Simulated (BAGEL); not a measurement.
**C2H3Ge (SMILES [C]#[C][GeH3]) at UHF/def2-SVPD (density fitting with qzvpp-jkfit)**

What is the vertical electron affinity of C2H3Ge at UHF/def2-SVPD (density fitting with qzvpp-jkfit)? 

Program for the calculation: BAGEL 1.2.2.

11 further runs of the same task are left out: 7 that didn't finish, 4 set aside as unsound or not needed. Runs told in other sessions of the task aren't counted.

**1. The system as given**

The species is C2H3Ge (6 atoms), meant as a doublet with charge 0. SMILES: `[C]#[C][GeH3]`. Geometry: relaxed at PBE0-D4/def2-TZVP.

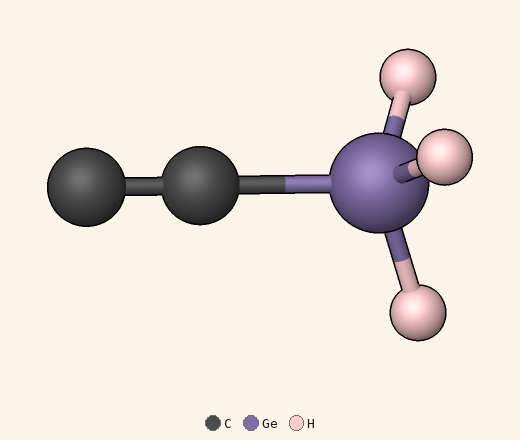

The structure, seen from a chosen angle (carbon dark grey, germanium purple, hydrogen pink).

**2. A single-point energy at UHF/def2-SVPD (density fitting with qzvpp-jkfit)**

calc.json reads:

```json
{ "bagel" : [

{
  "title" : "molecule",
  "basis" : "def2-svpd.json",
  "df_basis" : "qzvpp-jkfit",
  "angstrom" : true,
  "geometry" : [
    { "atom" : "C", "xyz" : [    1.063000,   -1.993700,    1.127200 ] },
    { "atom" : "C", "xyz" : [    0.554800,   -1.039400,    0.581600 ] },
    { "atom" : "Ge", "xyz" : [   -0.244200,    0.461100,   -0.277700 ] },
    { "atom" : "H", "xyz" : [   -1.482100,   -0.028100,   -1.035900 ] },
    { "atom" : "H", "xyz" : [    0.783700,    1.059700,   -1.242900 ] },
    { "atom" : "H", "xyz" : [   -0.633000,    1.476400,    0.801400 ] }
  ]
},
{
  "title" : "uhf",
  "nopen" : 1
},
{
  "title" : "print",
  "file" : "orbitals.molden",
  "orbitals" : true
}

]}
```

The basis set def2-SVPD is read from a file made from the Basis Set Exchange's data (not shown).

The run is started by

```console
$ BAGEL_NUM_THREADS=1 BAGEL calc.json > calc.out
```

The program printed:

```text
* using 1 threads per process

  ===============================================================
  ===============================================================

  *** Geometry ***

  { "atom" : "C", "xyz" : [      2.008779,     -3.767547,      2.130099 ] },
  { "atom" : "C", "xyz" : [      1.048420,     -1.964181,      1.099065 ] },
  { "atom" : "Ge", "xyz" : [     -0.461471,      0.871353,     -0.524777 ] },
  { "atom" : "H", "xyz" : [     -2.800763,     -0.053101,     -1.957567 ] },
  { "atom" : "H", "xyz" : [      1.480978,      2.002543,     -2.348741 ] },
  { "atom" : "H", "xyz" : [     -1.196197,      2.789992,      1.514427 ] },

  Number of auxiliary basis functions:      470

  Since a DF basis is specified, we compute 2- and 3-index integrals:
    o Being stored without compression. Storage requirement is 0.039 GB

  Number of basis functions:      102
  Number of electrons      :       47

    * METHOD: MOLECULE                             0.20

  *** Open-shell HF ***

  === Nuclear Repulsion ===
   141.3421998214

      * DIIS with orbital gradients will be used.

  === UHF iteration (def2-svpd.json) ===
      0      -2152.23288171          0.02156117           0.14
      1      -2152.32865799          0.01048347           0.14
      2      -2152.35141496          0.00530853           0.13
      3      -2152.35821726          0.00220455           0.14
      4      -2152.36285627          0.00113726           0.13
      5      -2152.36474964          0.00058733           0.13
      6      -2152.36671176          0.00040294           0.13
      7      -2152.36845691          0.00024762           0.13
      8      -2152.37030093          0.00016345           0.14
      9      -2152.37186423          0.00012653           0.13
     10      -2152.37264847          0.00008595           0.14
     11      -2152.37281450          0.00005848           0.13
     12      -2152.37286275          0.00003969           0.13
     13      -2152.37288573          0.00000943           0.13
     14      -2152.37288759          0.00000252           0.13
     15      -2152.37288779          0.00000101           0.14
     16      -2152.37288781          0.00000075           0.13
     17      -2152.37288783          0.00000033           0.14
     18      -2152.37288783          0.00000013           0.14
     19      -2152.37288783          0.00000004           0.14
     20      -2152.37288783          0.00000003           0.14
     21      -2152.37288783          0.00000002           0.14
     22      -2152.37288783          0.00000001           0.14
    * SCF iteration converged.

    * S^2 (UHF) is 1.1481

    * Permanent dipole moment:
           (    0.126871,    -0.238209,     0.136475) a.u.

    * METHOD: UHF                                  3.29

    * METHOD: PRINT                                0.02

  ===============================================================
```

It took 3.9 s on 1 thread of Arm Neoverse V2, shared host.

**3. The singlet anion, same level**

calc.json reads:

```json
{ "bagel": [

{
  "title": "molecule",
  "basis": "def2-svpd.json",
  "df_basis": "qzvpp-jkfit",
  "angstrom": true,
  "geometry": [
    { "atom": "C", "xyz": [    1.063000,   -1.993700,    1.127200 ] },
    { "atom": "C", "xyz": [    0.554800,   -1.039400,    0.581600 ] },
    { "atom": "Ge", "xyz": [   -0.244200,    0.461100,   -0.277700 ] },
    { "atom": "H", "xyz": [   -1.482100,   -0.028100,   -1.035900 ] },
    { "atom": "H", "xyz": [    0.783700,    1.059700,   -1.242900 ] },
    { "atom": "H", "xyz": [   -0.633000,    1.476400,    0.801400 ] }
  ]
},
{
  "title": "hf",
  "charge": -1
},
{
  "title": "print",
  "file": "orbitals.molden",
  "orbitals": true
}

]}
```

The basis set def2-SVPD is read from a file made from the Basis Set Exchange's data (not shown).

The run is started by

```console
$ BAGEL_NUM_THREADS=1 BAGEL calc.json > calc.out
```

The program printed:

```text
* using 1 threads per process

  ===============================================================
  ===============================================================

  *** Geometry ***

  { "atom" : "C", "xyz" : [      2.008779,     -3.767547,      2.130099 ] },
  { "atom" : "C", "xyz" : [      1.048420,     -1.964181,      1.099065 ] },
  { "atom" : "Ge", "xyz" : [     -0.461471,      0.871353,     -0.524777 ] },
  { "atom" : "H", "xyz" : [     -2.800763,     -0.053101,     -1.957567 ] },
  { "atom" : "H", "xyz" : [      1.480978,      2.002543,     -2.348741 ] },
  { "atom" : "H", "xyz" : [     -1.196197,      2.789992,      1.514427 ] },

  Number of auxiliary basis functions:      470

  Since a DF basis is specified, we compute 2- and 3-index integrals:
    o Being stored without compression. Storage requirement is 0.039 GB

  Number of basis functions:      102
  Number of electrons      :       47

    * METHOD: MOLECULE                             0.20

  *** RHF ***

  === Nuclear Repulsion ===
   141.3421998214

      * DIIS with orbital gradients will be used.

  === RHF iteration (def2-svpd.json) ===
      0      -2152.22959921          0.01677045           0.07
      1      -2152.36597456          0.01093072           0.07
      2      -2152.42839658          0.00159992           0.07
      3      -2152.43050949          0.00073541           0.07
      4      -2152.43084494          0.00014211           0.07
      5      -2152.43086606          0.00003802           0.07
      6      -2152.43086726          0.00001738           0.07
      7      -2152.43086752          0.00000331           0.07
      8      -2152.43086753          0.00000080           0.07
      9      -2152.43086753          0.00000022           0.07
     10      -2152.43086753          0.00000007           0.07
     11      -2152.43086753          0.00000002           0.07
     12      -2152.43086753          0.00000001           0.07
    * SCF iteration converged.

    * Permanent dipole moment:
           (    1.619634,    -3.041483,     1.740804) a.u.

    * METHOD: HF                                   1.06

    * METHOD: PRINT                                0.02

  ===============================================================
```

It took 1.4 s on 1 thread of Arm Neoverse V2, shared host.

**4. Results**

Level: UHF/def2-SVPD (density fitting with qzvpp-jkfit).

| quantity | value |
| --- | --- |
| doublet C2H3Ge: total energy | -2152.37289 Eh |
| doublet C2H3Ge: dipole moment | 0.77 D |
| doublet C2H3Ge: ⟨S²⟩ | 1.148 |
| singlet anion: total energy | -2152.43087 Eh |
| singlet anion: HOMO energy | -3.96 eV |
| singlet anion: LUMO energy | 5.27 eV |
| singlet anion: HOMO–LUMO gap (to an unbound level, set by the basis) | 9.23 eV |
| vertical electron affinity (to the singlet anion) | 1.578 eV |

**Reading.** At fixed nuclei the extra electron is bound by 1.58 eV (152 kJ/mol). ⟨S²⟩ (doublet C2H3Ge) is 1.15 where a pure doublet has 0.75: the reference is spin-contaminated.
